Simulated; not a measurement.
# Bands by layer and vacuum level of the (110) face of zinc-blende BN (10-atom slab), part 2 of 2

How far below the vacuum do the levels of the (110) face of zinc-blende BN (10-atom slab) lie, and where along the normal do they sit?

DFT, PBEsol, plane-wave PAW, scalar-relativistic; PAW set soft_1.

So far, gap on the k-mesh (eV): step 2 (relaxing the atoms) 2.12.

**3. Layer-resolved bands, DOS and potential**

This is the main run. States are solved along the surface zone's path and weighed by where they lie along the normal, since photoemission sees the top layers.

File input.yaml:

```yaml
crystal:
  lattice:
    - [2.556191014, 0.0, 0.0]
    - [0.0, 3.615, 0.0]
    - [0.0, 0.0, 19.412382028]
  atoms:
    - { symbol: "N", position: [0.5, 0.2322896653, 0.6311607953] }
    - { symbol: B, position: [0.0, 0.0491476503, 0.6200739819] }
    - { symbol: B, position: [0.5, 0.4989982471, 0.5681770092] }
    - { symbol: "N", position: [1.0, 0.7422193633, 0.56707913] }
    - { symbol: B, position: [0.0, 0.0, 0.5] }
    - { symbol: "N", position: [0.5, 0.25, 0.5] }
    - { symbol: B, position: [0.5, 0.4989982471, 0.4318229908] }
    - { symbol: "N", position: [1.0, 0.7422193633, 0.43292087] }
    - { symbol: B, position: [0.0, 0.0491476503, 0.3799260181] }
    - { symbol: "N", position: [0.5, 0.2322896653, 0.3688392047] }
kpoints:
  mp_grid: { grid: [10, 8, 1] }
scf:
  occupations: { method: fermi_dirac, width: 0.02 }
  n_extra_bands: 10
hamiltonian:
  xc: pbesol
  pseudopotentials: { kind: paw, paw: { folder: soft_1 }, xc_functional: pbe }
output:
  forces: true
  write_potential: true
  volumetric_format: []
  dos:
    projected: true
    de: 0.05
    e_range: [-30, 12]
    method: { smearing: { sigma: 0.12, scheme: gaussian } }
  eigenstates:
    kpoints:
      - [0.5, 0.0, 0.0]
      - [0.46428571, 0.0, 0.0]
      - [0.42857143, 0.0, 0.0]
      - [0.39285714, 0.0, 0.0]
      - [0.35714286, 0.0, 0.0]
      - [0.32142857, 0.0, 0.0]
      # [... 40 more points ...]
      - [0.5, 0.1, 0.0]
      - [0.5, 0.05, 0.0]
    e_range: [-8.0, 6.0]
    unfold:
      supercell_matrix: [[1, 0, 0], [0, 1, 0], [0, 0, 1]]
      layers:
        axis: 3
        edges: [0.162786, 0.445754, 0.445854, 0.555033, 0.555133, 0.837214]
```

Run with:

```sh
$ dft run input.yaml --threads 4 --pin off --max-ram 11264MiB --backend cpu --events-out ev --progress --plain --runs-dir out
```

Numbers of over 12 decimals in the logs are rounded to 6 here.

The program printed:

```text
[...]
Crystal: 10 atoms, lattice volume = 179.383 Å³
Basis set: ecut = 420 eV, 3537 PW (Γ), exchange–correlation on 36×50×270 points (8 copies of the dense FFT grid, shifted against one another)
Bands: 30, of which v1, the nominal top of the filled ones, is band 20 counted from 1 (19 counted from 0)
Symmetry: 4 space group operations
[...]
k-points: 30 of 80 (time reversal used)
[...]
SCF iter   1: F=—  HF=-2671.675545 eV  |F-HF|=—  |Δ(HF+E_count)|=         —  Δρ=1.04e-1  dr2=1.81e1  ethr=3.10e-3  ⟨swp⟩=9.5  Hψ=5890  notcnv=0  defer=2
[...]
SCF iter   9: F=-2665.553344 eV  HF=-2665.553344 eV  |F-HF|=1.46e-8  |Δ(HF+E_count)|=   2.15e-7  Δρ=4.13e-6  dr2=3.14e-8  ethr=2.50e-10  ⟨swp⟩=28.0  Hψ=10759  notcnv=0
SCF 1 converged in 9 iterations: F = -2665.553344 eV  dr2 = 3.14e-8
[...]
NSCF: frozen V_eff on 48 k-points
[...]
SCF converged after 9 iterations
Free energy (F): -2665.553344 eV
[...]
Internal energy: -2665.553344 eV  (E = F + TS)
E sigma→0 (E₀):  -2665.553344 eV
Fermi energy:    0.400458 eV
[...]
--- Forces (eV/Å), atoms counted from 1 ---
  atom   1  N      0.00000000     0.01394544    -0.00829803
  atom   2  B      0.00000000    -0.00421543     0.00657496
  atom   3  B     -0.00000000    -0.00356528     0.00780876
  atom   4  N      0.00000000    -0.00368877    -0.01689989
  atom   5  B      0.00000000     0.06060685     0.00000000
  atom   6  N      0.00000000    -0.06555562     0.00000000
  atom   7  B     -0.00000000    -0.00356528    -0.00780876
  atom   8  N      0.00000000    -0.00368877     0.01689989
  atom   9  B      0.00000000    -0.00421543    -0.00657496
  atom  10  N      0.00000000     0.01394544     0.00829803
  max |Σ_I F_I| component: 3.13e-6 eV/Å
--- Band table (eV; the first three rows and the last of 30) ---
  k-point 0: bands = [... 16 lower, -2.3509, -1.5251, -1.2785, -0.7990, 3.6163, 4.7401, 4.8885, 5.7049, ... 6 higher]
  k-point 1: bands = [... 16 lower, -2.4736, -1.7724, -1.0520, -1.0381, 3.6765, 4.7472, 4.8802, 5.8543, ... 6 higher]
  k-point 2: bands = [... 16 lower, -2.8094, -2.3949, -1.4791, -0.7916, 3.7332, 4.5066, 5.2863, 6.3198, ... 6 higher]
  k-point 29: bands = [... 16 lower, -4.0276, -3.6168, -1.2540, -0.6604, 2.8883, 3.5237, 7.7028, 8.9990, ... 6 higher]
```

It took 30 s on 4 threads of Intel Xeon at 2.50GHz (Skylake/Cascade Lake), shared host; peak memory 0.6 GiB; 89 s of CPU time.

This step gave:

| Quantity | Value |
| --- | --- |
| free energy | -2665.5533 eV |
| Fermi energy | 0.4005 eV |
| zero of energy | valence-band maximum |
| share of occupied states in no projected shell | 0.0053 of the occupied states in the window |

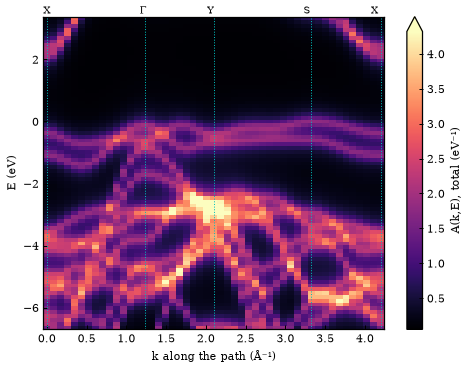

A(k,E), total over k along the path and E. Zero: valence-band maximum.

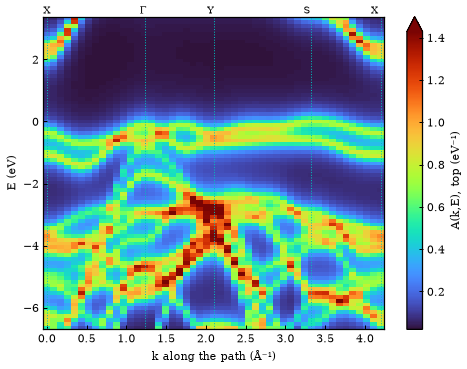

A(k,E), top over k along the path and E. Zero: valence-band maximum.

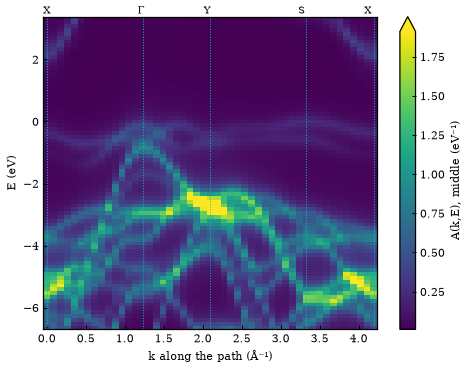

A(k,E), middle over k along the path and E. Zero: valence-band maximum.

Peaks of A(k,E) at the labelled points: for each region the eleven nearest the zero at most, each over 6 % of that point's highest, and the highest may be left out; weight and spread sum the levels within three half widths or 0.3 eV, so near peaks share levels. Peaks of the spectral function, the first 40 of 82 rows:

```tsv
point	weight on	E (eV)	A (1/eV)	weight near the peak	rms spread of levels (eV)
X	total	-6.44	2.363	2	0.14
X	total	-6.24	2.438	2	0.14
X	total	-5.54	2.4	3	0.259
X	total	-5.18	2.764	3	0.259
X	total	-4.06	2.485	3	0.216
X	total	-3.74	2.993	3	0.216
X	total	-1.06	1.764	1	0
X	total	-0.38	1.758	1	0
X	total	2.16	2.132	2	0.154
X	total	2.38	2.13	2	0.154
X	top	-6.44	0.848	0.75	0.14
X	top	-6.26	0.873	0.75	0.14
X	top	-5.16	0.726	0.6	0.192
X	top	-4.08	1	1.157	0.227
X	top	-3.7	1.06	1.157	0.227
X	top	-1.06	0.845	0.487	0
X	top	-0.38	0.77	0.437	0
X	top	2.16	0.896	0.867	0.154
X	top	2.4	0.948	0.867	0.154
X	middle	-6.24	0.675	0.484	0.14
X	middle	-5.56	1.69	1.287	0.171
X	middle	-5.2	1.305	1.79	0.273
X	middle	-3.76	0.877	0.679	0.162
X	middle	-0.38	0.217	0.126	0
X	middle	2.12	0.337	0.261	0.141
Γ	total	-5.54	2.371	2	0.144
Γ	total	-5.34	2.494	3	0.351
Γ	total	-4.7	3.201	2	0.069
Γ	total	-3.8	1.994	1	0
Γ	total	-2.94	3.338	2	0.029
Γ	total	-1.68	1.88	1	0
Γ	total	-0.66	2.617	3	0.301
Γ	total	-0.16	2.016	2	0.24
Γ	top	-5.56	0.898	0.726	0.144
Γ	top	-5.34	0.882	1.105	0.359
Γ	top	-4.68	1.318	0.841	0.069
Γ	top	-3.8	0.669	0.329	0
Γ	top	-2.94	0.98	0.576	0.029
Γ	top	-1.68	0.776	0.429	0
Γ	top	-0.64	0.96	1.066	0.293
```

The DOS has structure finer than the step of the table below, so its rows give means over 2 eV, whole bins alone (the curve runs from -22.0 to 8.89 eV). Peaks (eV: height): total -5.1: 5.19, -4.7: 5.90, -2.9: 6.51, -0.6: 5.63; N 2p -5.1: 3.27, -4.7: 3.80, -2.9: 4.59, -0.6: 4.79; B 2p -5.1: 1.46, -4.7: 1.67, -2.9: 1.66, 4.4: 2.92; B 2s -15.7: 0.422, -9.4: 0.504, -8.6: 0.592, -7.6: 0.403; N 2s -17.8: 0.819, -17.3: 0.792, -15.7: 1.90, -14.9: 2.24.

Table of DOS by E, zero at the valence-band maximum; means over each step; values in states/eV/cell:

```tsv
E (eV)	total	N 2p	B 2p	B 2s	N 2s
-20	0.351	0.0157	0.0800	0.115	0.139
-18	1.24	0.0801	0.378	0.244	0.528
-16	2.45	0.110	0.791	0.262	1.27
-14	0.959	0.0220	0.356	0.0307	0.545
-12	0.0119	0.00682	0.00274	0.00222	2.8e-5
-10	1.17	0.658	0.286	0.167	0.0521
-8	2.74	1.68	0.522	0.392	0.133
-6	3.30	2.05	0.880	0.236	0.111
-4	4.07	2.73	1.11	0.135	0.0722
-2	1.90	1.40	0.421	0.0310	0.0386
0	1.81	1.57	0.123	0.0103	0.0844
2	0.193	0.0208	0.151	0.00693	0.00946
4	1.52	0.202	1.12	0.110	0.0542
6	1.13	0.104	0.506	0.0445	0.143
```

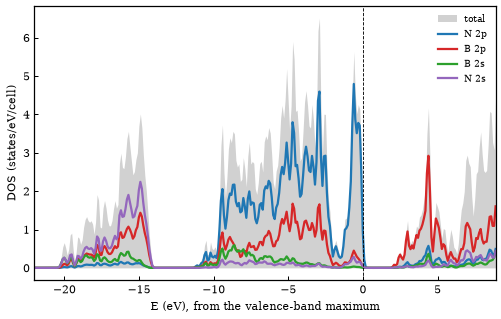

DOS against E.

Simulated valence spectra by photon energy, shown to 13 eV, since a deeper line would dwarf them at some energies; the 100 % can be that line's tail at the edge; this run's widths, added to any smearing of the DOS itself: Gaussian 0.3 eV, Lorentzian 0.2 eV. Table of intensity by binding energy, zero at the valence-band maximum; values in % of the maximum within 13 eV:

```tsv
binding energy (eV)	21.2 eV	60 eV	1253.6 eV	1486.7 eV	5414.7 eV
0	37.4	41.9	33.8	32.9	29.7
2	24.1	23.7	15.3	14.5	11.3
4	80.8	76.7	51.0	48.6	38.3
6	57.5	56.5	63.6	62.8	59.8
8	51.5	54.4	83.7	83.6	82.9
10	14.5	14.6	22.9	22.8	22.7
12	-	1.19	5.10	5.27	6.10
```

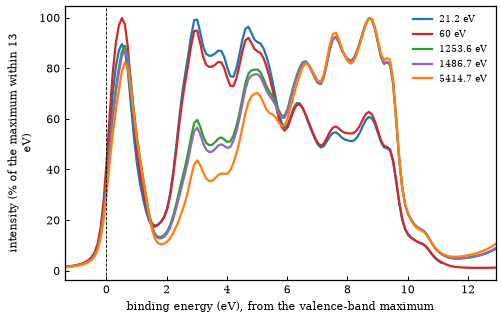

Intensity, plotted against binding energy.

Maxima picked by a test of local sharpness, so broad peaks and shoulders can be missing; peaks within 0.45 eV of a curve's cut are left out. Valence peaks, by row, the first 40 of 57 rows:

```tsv
photon energy (eV)	binding energy (eV)	height (% of the maximum within 13 eV)	main shell	its share (%)
21.2	8.739	60.84	N 2p	77.05
21.2	7.589	54.79	N 2p	78.53
21.2	6.339	66.44	N 2p	77.03
21.2	4.689	96.69	N 2p	77.51
21.2	3.739	87.16	N 2p	79.58
21.2	2.989	100	N 2p	81.27
21.2	0.5391	89.67	N 2p	94.54
60	19.59	9.814	N 2s	53.92
60	17.74	22.34	N 2s	60.3
60	17.29	22.98	N 2s	62.79
60	15.74	48.79	N 2s	72.44
60	14.94	51.24	N 2s	77.5
60	8.689	62.78	N 2p	78.46
60	7.589	57.04	N 2p	79.57
60	6.389	65.81	N 2p	82.68
60	4.689	92.23	N 2p	86.57
60	3.739	82.66	N 2p	89.22
60	2.989	95.62	N 2p	90.27
60	0.5391	100	N 2p	93.85
1254	19.59	93.03	N 2s	83.18
1254	17.74	216.3	N 2s	89.84
1254	17.29	227.9	N 2s	91.46
1254	15.74	529.3	N 2s	94.66
1254	14.94	565.1	N 2s	97.36
1254	9.339	82.53	N 2s	50.95
1254	8.739	100	N 2s	45.57
1254	7.589	92.44	N 2s	53.01
1254	6.589	82.93	N 2s	52.75
1254	4.989	79.55	N 2s	45.87
1254	3.789	52.69	N 2p	45.77
1254	2.989	59.85	N 2p	47.29
1254	0.5891	89.09	N 2s	64.97
1487	19.59	96.63	N 2s	83.7
1487	17.74	225.1	N 2s	90.22
1487	17.29	237.4	N 2s	91.79
1487	15.74	551.8	N 2s	94.87
1487	14.94	589.6	N 2s	97.49
1487	9.339	82.82	N 2s	53.03
1487	8.739	100	N 2s	47.61
1487	7.589	92.71	N 2s	55.24
```

The planar mean, electrostatic potential oscillates, so the rows of the table below give means over windows of 1.29 Å about each position, cut where the curve ends. Its maxima inside the range that stand out by 2 % of the span (Å: eV): 7.8: -7.60, 9.1: -4.04, 10.4: -4.04, 11.6: -7.60. Its minima: 7.3: -10.6, 8.3: -12.5, 9.8: -11.8, 11.1: -12.5, 12.1: -10.6.

From the valence-band maximum. The planar mean, electrostatic potential by z; means over each step:

```tsv
z (Å)	planar mean, electrostatic potential (eV)
0.65	6.55
1.94	6.55
3.23	6.55
4.52	6.54
5.80	5.85
7.10	-6.12
8.38	-9.41
9.68	-8.43
10.96	-9.25
12.25	-6.63
13.54	5.67
14.84	6.54
16.12	6.55
17.41	6.55
18.71	6.55
```

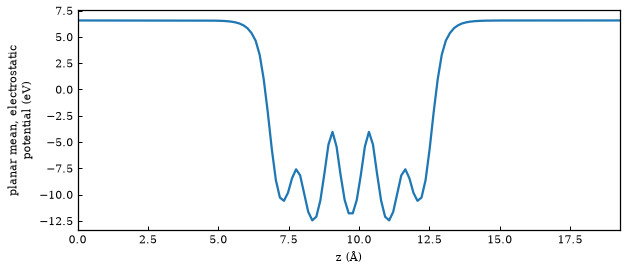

Planar mean, electrostatic potential against z.

The intensity has structure finer than the step of the table below, so its rows give means over 1 eV, whole bins alone (the curve runs from -22.0 to 1.39 eV). Peaks (eV: height): N K -8.7: 53.9, -4.7: 85.2, -2.9: 94.0, -0.5: 99.8; N K, E along x -8.4: 73.0, -6.2: 74.6, -5.1: 97.1, -3.0: 89.4; N K, E along y -8.8: 71.3, -6.4: 59.3, -3.0: 96.1, -0.5: 128; N K, E along z -3.9: 83.2, -2.8: 108, -0.5: 154; B K -14.9: 90.4, -6.3: 62.4, -4.7: 99.0, -3.0: 91.2.

Shapes are the site's partial DOS without matrix elements, which overweights lines from ligand s bands. The intensity by emission energy less the core level's binding energy, zero at the valence-band maximum; means over each step; 7 of 8 lines; values in % of the unpolarised maximum:

```tsv
emission energy less the core level's binding energy (eV)	N K	N K, E along x	N K, E along y	N K, E along z	B K	B K, E along x	B K, E along y
-21	0.0730	0.0708	0.0686	0.0795	0.263	0.270	0.243
-20	0.516	0.454	0.438	0.657	6.16	6.25	5.82
-19	1.35	1.31	1.25	1.50	15.9	18.1	16.2
-18	2.42	2.34	2.20	2.72	28.7	32.0	28.7
-17	2.57	2.82	2.74	2.16	34.5	44.1	37.5
-16	3.44	2.70	3.39	4.23	62.2	70.7	63.7
-15	2.67	2.07	2.16	3.79	74.9	98.4	74.9
-14	0.458	0.417	0.389	0.568	12.8	22.5	5.20
-13	0.275	0.312	0.278	0.235	0.562	0.742	0.493
-12	0.446	0.561	0.463	0.314	0.426	0.535	0.394
-11	3.62	6.43	3.83	0.581	3.55	6.34	2.95
-10	15.2	20.6	16.5	8.35	16.1	20.2	13.8
-9	46.3	47.7	58.0	33.4	46.8	44.3	40.6
-8	46.5	63.2	37.4	39.0	33.8	34.8	41.2
-7	46.0	52.4	43.3	42.2	45.4	44.6	50.0
-6	53.3	66.7	49.3	43.9	58.7	62.4	61.5
-5	77.5	92.1	69.0	71.4	90.9	97.3	86.2
-4	72.5	73.1	71.6	72.6	77.2	78.4	74.2
-3	80.9	72.4	84.4	86.1	77.6	72.1	72.4
-2	27.5	37.6	22.1	22.9	19.7	26.0	15.4
-1	51.5	15.9	63.9	74.9	14.1	13.4	12.7
0	45.2	6.19	53.1	76.3	8.22	5.54	6.71
```

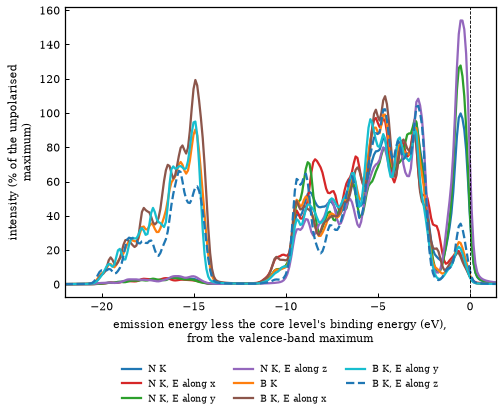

Intensity against emission energy less the core level's binding energy.

Sums over each group's atoms; left-over states aren't shared out by site. Site centres, by row:

```tsv
group	element	shell	occupied states	centre of occupied part (eV)	centre up to the window's top (eV)
layer 1	N	2s	1.21	-13.53	-10.63
layer 1	N	2p	4.179	-3.951	-3.347
layer 1	B	2s	0.6607	-10.98	-7.401
layer 1	B	2p	1.869	-8.643	-2.719
layer 2	B	2s	0.6379	-11.39	-8.994
layer 2	B	2p	2.055	-8.944	-4.787
layer 2	N	2s	1.172	-15.24	-12.21
layer 2	N	2p	4.086	-5.735	-5.101
layer 3	B	2s	0.6563	-11.23	-9.204
layer 3	B	2p	2.056	-9.043	-3.812
layer 3	N	2s	1.194	-14.73	-11.2
layer 3	N	2p	4.089	-5.317	-4.723
inner group	B	2s	0.6379	-11.39	-8.994
inner group	B	2p	2.055	-8.944	-4.787
inner group	N	2s	1.172	-15.24	-12.21
inner group	N	2p	4.086	-5.735	-5.101
other layers	B	2s	0.6607	-10.98	-7.401
other layers	B	2p	1.869	-8.643	-2.719
other layers	N	2s	1.21	-13.53	-10.63
other layers	N	2p	4.179	-3.951	-3.347
```

Window up to 8.9 eV. Shell moments, by row:

```tsv
element	shell	occupied states an atom	centre of occupied part (eV)	rms width of occupied part (eV)	centre up to the window's top (eV)	rms width up to the window's top (eV)
N	2s	1.191	-14.45	4.406	-11.36	8.583
N	2p	4.124	-4.929	3.275	-4.31	4.11
B	2s	0.6507	-11.19	5.378	-8.353	8.172
B	2p	1.981	-8.851	5.536	-3.682	8.369
```

Recipe: projected DOS times atomic cross section and asymmetry factor (linear light, 0° from the polarisation), occupied states only, Fermi edge at 300 K, a Lorentzian width of 0.2 eV growing by 0 eV per eV of binding energy, and a resolution of 0.3 eV. Each atom is damped by exp[−depth/(λ cos θ)], θ = 0° from the normal, λ from the universal curve. Curves are cut 10 eV under the photon energy, above any shell that the free atom's threshold puts out of reach, or at the lower edge of the window: 11.2 eV at 21.2 eV, 22 eV at 60 eV, 22 eV at 1253.6 eV, 22 eV at 1486.7 eV and 22 eV at 5414.7 eV. Matrix elements of the solid and inelastic losses aren't modelled, nor non-dipole terms, which matter above 3 keV.

How the area divides among the shells (%):

```tsv
shell	21.2 eV	60 eV	1253.6 eV	1486.7 eV	5414.7 eV
N 2s	0.0	16.8	80.7	82.2	88.6
N 2p	80.8	70.3	7.8	6.5	1.5
B 2s	2.9	6.2	11.2	11.1	9.9
B 2p	16.4	6.7	0.3	0.2	0.1
```

Cross sections used, in Mb an electron:

```tsv
shell	21.2 eV	60 eV	1253.6 eV	1486.7 eV	5414.7 eV
N 2s	-	0.42	9.1e-4	5.8e-4	1.4e-5
N 2p	3.1	0.61	5.1e-5	2.8e-5	1.8e-7
B 2s	0.80	0.29	2.3e-4	1.4e-4	2.8e-6
B 2p	1.6	0.12	4.7e-6	2.4e-6	1.4e-8
```

Regions along c: top from 10.8 to 16.3 Å, middle from 8.7 to 10.8 Å. The top region's edge passes close to a layer, so the weights are only a guide.

States with weight above 0.08 nearest the zero at X of the zone, within the window kept, -6.9 to 3.3 eV (levels that the program groups as degenerate share a row):

```tsv
E (eV)	weight, total	weight, top	weight, middle
-5.57	1.00	0.06	0.88
-5.20	1.00	0.29	0.41
-4.94	1.00	0.25	0.50
-4.11	1.00	0.45	0.10
-3.79	1.00	0.30	0.39
-3.58	1.00	0.40	0.20
-1.07	1.00	0.49	0.03
-0.37	1.00	0.44	0.13
2.12	1.00	0.41	0.18
2.42	1.00	0.46	0.08
```

States with weight above 0.08 nearest the zero at Γ of the zone, within the window kept, -6.9 to 3.3 eV (levels that the program groups as degenerate share a row):

```tsv
E (eV)	weight, total	weight, top	weight, middle
-5.31	1.00	0.33	0.34
-4.75	1.00	0.38	0.24
-4.62	1.00	0.46	0.07
-3.80	1.00	0.33	0.34
-2.96	1.00	0.30	0.40
-2.91	1.00	0.28	0.45
-1.69	1.00	0.43	0.14
-0.86	1.00	0.26	0.47
-0.62	1.00	0.41	0.17
-0.14	1.00	0.39	0.21
```

States with weight above 0.08 nearest the zero at Y of the zone, within the window kept, -6.9 to 3.3 eV (levels that the program groups as degenerate share a row):

```tsv
E (eV)	weight, total	weight, top	weight, middle
-3.85	1.00	0.41	0.19
-3.64	1.00	0.50	0.01
-3.36	1.00	0.37	0.26
-2.96	1.00	0.26	0.48
-2.90	1.00	0.40	0.20
-2.75	1.00	0.38	0.24
-2.65	1.00	0.11	0.78
-2.54	1.00	0.21	0.57
-0.68	1.00	0.42	0.15
-0.42	1.00	0.46	0.08
```

States with weight above 0.08 nearest the zero at S of the zone, within the window kept, -6.9 to 3.3 eV (levels that the program groups as degenerate share a row):

```tsv
E (eV)	weight, total	weight, top	weight, middle
-6.47	1.00	0.28	0.44
-5.77	1.00	0.20	0.60
-5.60	1.00	0.30	0.40
-5.47	1.00	0.40	0.19
-4.00	1.00	0.30	0.40
-3.69	1.00	0.32	0.36
-3.37	1.00	0.40	0.20
-2.96	1.00	0.36	0.27
-0.59	1.00	0.45	0.10
0.00	1.00	0.43	0.14
```

The largest force component on a free atom is 0.017 eV/Å, so the atoms are at rest for these settings too.

**4. Outcome**

| Quantity | Value |
| --- | --- |
| ionisation potential | 6.55 eV |
| electron affinity (Kohn–Sham) | 4.44 eV |

What this shows: The valence top of the (110) face of zinc-blende BN (10-atom slab) lies 6.55 eV below the vacuum and the lowest empty level 4.44 eV. The gap on the path is indirect, from S to X. These regions are too coarse for a count of the upper face's surface states. At 21.2 eV the valence spectrum has its highest listed peaks within 10.8 eV at 0.5 eV (N 2p), 3.0 eV (N 2p), 3.7 eV (N 2p), 4.7 eV (N 2p) and 6.3 eV (N 2p). At 1486.7 eV the valence spectrum has its highest listed peaks within 13 eV at 0.6 eV (N 2s), 6.6 eV (N 2s), 7.6 eV (N 2s), 8.7 eV (mixed, N 2s leading) and 9.3 eV (N 2s), and the deeper N 2s line at 14.9 eV is higher still. The shell named is the one with most of the intensity, cross sections included, not always the one with most states there. The slab's own atoms span 5.1 Å, so bulk bands appear as a few quantum-well levels, and states of the two faces can mix. The affinity uses the Kohn–Sham gap, which is too small, so the true affinity is lower and the true ionisation potential usually higher.

[Logs are printed without paths, hosts, clocks, repeated set-up lines and the standing remarks that a program may print on its own settings, such as how far it seeks lower states.]

[Hosts, paths, dates, database ids (printed as entryN), source tags and the programs' standing remarks are cut or masked in the printed files.]

[Maps of the electrostatic potential energy from the program leave out the sawtooth potential of an applied field or a dipole correction, so their vacuum need not be flat; work functions include it.]
